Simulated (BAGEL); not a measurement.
**SiPH5F+ (SMILES F[SiH2][PH3+]): HF/def2-SVPD (density fitting with qzvpp-jkfit)**

What is the energy change on altering one bond length of SiPH5F+ at HF/def2-SVPD (density fitting with qzvpp-jkfit)? 

Program for the calculation: BAGEL 1.2.2.

2 further runs of the same task are left out: 1 that didn't finish, 1 set aside as unsound or not needed.

## Step 1: The structure to begin with

SiPH5F+ has 8 atoms, charge +1, and is taken as a singlet. As SMILES, `F[SiH2][PH3+]`. The shape is that of a GFN2-xTB optimisation.

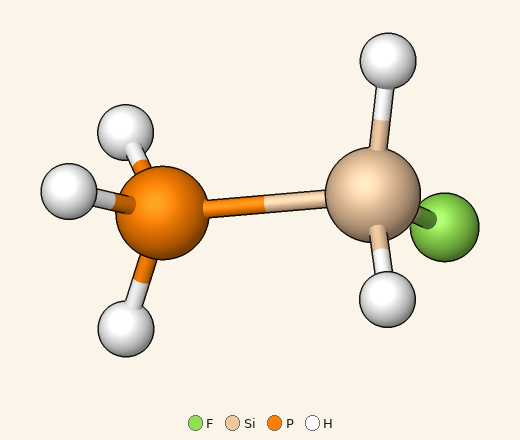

Viewed from a chosen angle; fluorine green, silicon light orange, phosphorus orange, hydrogen white.

## Step 2: A single-point energy at HF/def2-SVPD (density fitting with qzvpp-jkfit)

input.json reads:

```json
{ "bagel" : [

{
  "title" : "molecule",
  "basis" : "def2-svpd.json",
  "df_basis" : "qzvpp-jkfit",
  "angstrom" : true,
  "geometry" : [
    { "atom" : "F", "xyz" : [      -1.676460,       1.335290,      -0.121770 ] },
    { "atom" : "Si", "xyz" : [      -0.534500,       0.647880,      -0.981780 ] },
    { "atom" : "P", "xyz" : [       0.511240,      -0.571550,       0.741360 ] },
    { "atom" : "H", "xyz" : [      -1.120430,      -0.364300,      -1.837800 ] },
    { "atom" : "H", "xyz" : [       0.444450,       1.642860,      -1.370230 ] },
    { "atom" : "H", "xyz" : [       1.041920,       0.144780,       1.792720 ] },
    { "atom" : "H", "xyz" : [       1.590120,      -1.337250,       0.363260 ] },
    { "atom" : "H", "xyz" : [      -0.256330,      -1.497690,       1.414240 ] }
  ]
},

{
  "title" : "hf",
  "charge" : 1
},

{
  "title" : "print",
  "file" : "orbitals.molden",
  "orbitals" : true
}

]}
```

The basis set def2-SVPD is read from a file made from the Basis Set Exchange's data (not shown).

Run with:

```console
BAGEL_NUM_THREADS=1 BAGEL input.json > input.out
```

Standard output:

```text
* using 1 threads per process

  ===============================================================
  ===============================================================

  *** Geometry ***

  { "atom" : "F", "xyz" : [     -3.168050,      2.523332,     -0.230112 ] },
  { "atom" : "Si", "xyz" : [     -1.010059,      1.224316,     -1.855295 ] },
  { "atom" : "P", "xyz" : [      0.966104,     -1.080073,      1.400967 ] },
  { "atom" : "H", "xyz" : [     -2.117306,     -0.688427,     -3.472939 ] },
  { "atom" : "H", "xyz" : [      0.839889,      3.104555,     -2.589359 ] },
  { "atom" : "H", "xyz" : [      1.968943,      0.273595,      3.387750 ] },
  { "atom" : "H", "xyz" : [      3.004891,     -2.527036,      0.686462 ] },
  { "atom" : "H", "xyz" : [     -0.484393,     -2.830224,      2.672526 ] },

  Number of auxiliary basis functions:      423

  Since a DF basis is specified, we compute 2- and 3-index integrals:
    o Being stored without compression. Storage requirement is 0.042 GB

  Number of basis functions:      111
  Number of electrons      :       43

    * METHOD: MOLECULE                             0.16

  *** RHF ***

  === Nuclear Repulsion ===
   161.8529350609

      * DIIS with orbital gradients will be used.

  === RHF iteration (def2-svpd.json) ===
      0       -731.27884246          0.01911391           0.06
      1       -731.44418942          0.01354809           0.07
      2       -731.54575939          0.00173721           0.07
      3       -731.54853834          0.00035380           0.07
      4       -731.54863572          0.00007695           0.06
      5       -731.54864138          0.00001313           0.07
      6       -731.54864157          0.00000235           0.07
      7       -731.54864157          0.00000058           0.06
      8       -731.54864157          0.00000015           0.07
      9       -731.54864157          0.00000004           0.06
     10       -731.54864157          0.00000001           0.06
     11       -731.54864157          0.00000000           0.07
    * SCF iteration converged.

    * Permanent dipole moment:
           (   -1.400518,     1.116349,    -0.115344) a.u.

    * METHOD: HF                                   0.93

    * METHOD: PRINT                                0.02

  ===============================================================
```

It took 1.3 s on 1 thread of Arm Neoverse V2, shared host; peak memory 0.13 GiB.

## Step 3: The distorted shape

job.json reads:

```json
{ "bagel" : [

{
  "title" : "molecule",
  "basis" : "def2-svpd.json",
  "df_basis" : "qzvpp-jkfit",
  "angstrom" : true,
  "geometry" : [
    { "atom" : "F", "xyz" : [   -1.756058,    1.227846,   -0.279466 ] },
    { "atom" : "Si", "xyz" : [   -0.614098,    0.540436,   -1.139476 ] },
    { "atom" : "P", "xyz" : [    0.431642,   -0.678994,    0.583664 ] },
    { "atom" : "H", "xyz" : [   -1.200028,   -0.471744,   -1.995496 ] },
    { "atom" : "H", "xyz" : [    0.364852,    1.535416,   -1.527926 ] },
    { "atom" : "H", "xyz" : [    1.041920,    0.144780,    1.792720 ] },
    { "atom" : "H", "xyz" : [    1.510522,   -1.444694,    0.205564 ] },
    { "atom" : "H", "xyz" : [   -0.335928,   -1.605134,    1.256544 ] }
  ]
},
{ "title" : "hf", "charge" : 1 },
{ "title" : "print", "file" : "orbitals.molden", "orbitals" : true }

]}
```

The basis set def2-SVPD is read from a file made from the Basis Set Exchange's data (not shown).

Run with:

```console
BAGEL_NUM_THREADS=1 BAGEL job.json > job.out
```

Standard output:

```text
* using 1 threads per process

  ===============================================================
  ===============================================================

  *** Geometry ***

  { "atom" : "F", "xyz" : [     -3.318469,      2.320293,     -0.528114 ] },
  { "atom" : "Si", "xyz" : [     -1.160477,      1.021276,     -2.153298 ] },
  { "atom" : "P", "xyz" : [      0.815685,     -1.283113,      1.102965 ] },
  { "atom" : "H", "xyz" : [     -2.267724,     -0.891467,     -3.770941 ] },
  { "atom" : "H", "xyz" : [      0.689470,      2.901516,     -2.887362 ] },
  { "atom" : "H", "xyz" : [      1.968943,      0.273595,      3.387750 ] },
  { "atom" : "H", "xyz" : [      2.854473,     -2.730076,      0.388460 ] },
  { "atom" : "H", "xyz" : [     -0.634812,     -3.033264,      2.374524 ] },

  Number of auxiliary basis functions:      423

  Since a DF basis is specified, we compute 2- and 3-index integrals:
    o Being stored without compression. Storage requirement is 0.042 GB

  Number of basis functions:      111
  Number of electrons      :       43

    * METHOD: MOLECULE                             0.16

  *** RHF ***

  === Nuclear Repulsion ===
   160.9057670109

      * DIIS with orbital gradients will be used.

  === RHF iteration (def2-svpd.json) ===
      0       -731.26801472          0.01898404           0.07
      1       -731.43198771          0.01355365           0.06
      2       -731.53392830          0.00168011           0.06
      3       -731.53660814          0.00034675           0.06
      4       -731.53670476          0.00007762           0.06
      5       -731.53671069          0.00001329           0.07
      6       -731.53671088          0.00000228           0.07
      7       -731.53671089          0.00000060           0.07
      8       -731.53671089          0.00000016           0.07
      9       -731.53671089          0.00000005           0.06
     10       -731.53671089          0.00000001           0.06
     11       -731.53671089          0.00000000           0.06
    * SCF iteration converged.

    * Permanent dipole moment:
           (   -1.416874,     1.107347,    -0.148059) a.u.

    * METHOD: HF                                   0.93

    * METHOD: PRINT                                0.02

  ===============================================================
```

Run time: 1.3 s. Hardware: 1 thread of Arm Neoverse V2, shared host; peak memory 0.13 GiB.

## Step 4: Outcome

Level: HF/def2-SVPD (density fitting with qzvpp-jkfit).

```
                                                         quantity          value
                                        first shape: total energy  -731.54864 Eh
                                         first shape: HOMO energy      -18.74 eV
                                         first shape: LUMO energy       -2.99 eV
                                       first shape: HOMO–LUMO gap       15.75 eV
                                    distorted shape: total energy  -731.53671 Eh
                                     distorted shape: HOMO energy      -18.63 eV
                                     distorted shape: LUMO energy       -3.22 eV
                                   distorted shape: HOMO–LUMO gap       15.41 eV
energy change with the P3–H6 bond stretched from 1.378 to 1.585 Å       0.325 eV
```

With the P3–H6 bond stretched from 1.378 to 1.585 Å the energy rises by 0.32 eV (7.5 kcal/mol). The first shape isn't relaxed at this level, so the change isn't measured from a minimum.
